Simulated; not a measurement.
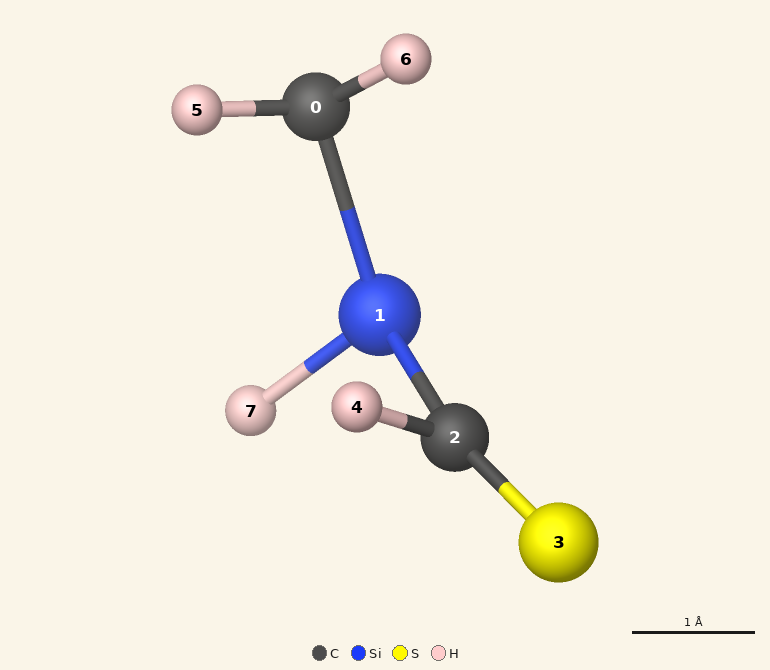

The structure as it stands in the input. Atoms are numbered from 0, in the order of the input.

Input file:

```yaml
crystal:
  periodic: [false, false, false]
  atoms:
    - {symbol: C, position_ang: [-0.684478, 1.022300, -0.126067]}
    - {symbol: Si, position_ang: [-0.341195, -0.795990, 0.206613]}
    - {symbol: C, position_ang: [1.297539, -1.265867, -0.228261]}
    - {symbol: S, position_ang: [2.567166, -1.885087, -0.854853]}
    - {symbol: H, position_ang: [1.724411, -0.422590, 0.251598]}
    - {symbol: H, position_ang: [-0.254872, 1.659460, 0.648671]}
    - {symbol: H, position_ang: [-0.262566, 1.305371, -1.091799]}
    - {symbol: H, position_ang: [-0.559956, -1.235357, 1.610148]}
basis:
  gaussian: {orbitals: def2-SVP}
hamiltonian: {xc: pbe, dispersion: d4}
relax: {f_tol: 0.03, max_steps: 250}
```

Command:

```sh
dft run in.yaml --threads 2 --pin off --events-out ev --progress --plain --max-ram 4352MiB
```

Result (its end):

```
949 factors; their error is unknown
mean field -20830.85279296 eV, -765.5197204822 hartree, gradient 1.1e-5 eV, S^2 0.000000; 1 other end points of the search recorded, 0 dependent functions left out
the calculation of the forces begins
reference -20830.85282347 eV, -765.5197216033 hartree; 23, 23 occupied and 61, 61 virtual orbitals, 949 factors
Total energy: -20831.05396964 eV, -765.5271135888 hartree
Atom 0 at    -0.573683     0.971641    -0.288133 Å, force    -0.001541     0.000774     0.000559 eV/Å
Atom 1 at     0.150113    -0.290431     0.650223 Å, force     0.000225     0.000002    -0.000751 eV/Å
Atom 2 at     1.590503    -1.288129     0.017600 Å, force    -0.001396    -0.001941     0.002424 eV/Å
Atom 3 at     2.285222    -1.066929    -1.454515 Å, force     0.002015     0.001506    -0.003810 eV/Å
Atom 4 at     1.988435    -2.077634     0.695722 Å, force    -0.000940    -0.000203     0.002138 eV/Å
Atom 5 at    -1.424816     1.572151     0.067903 Å, force     0.000493    -0.000295    -0.000403 eV/Å
Atom 6 at    -0.185889     1.207768    -1.292129 Å, force    -0.000077     0.000361    -0.000117 eV/Å
Atom 7 at    -0.343837    -0.646197     2.019380 Å, force     0.001220    -0.000204    -0.000042 eV/Å
Dipole moment:    -0.158127    -0.028989     0.299295 e Å
```

Time and hardware: the calculation behind this (8 atoms in its input) took 22 s of wall time on 2 threads of Arm Neoverse V2. The host was shared, so the time is rough. The program was a development build.
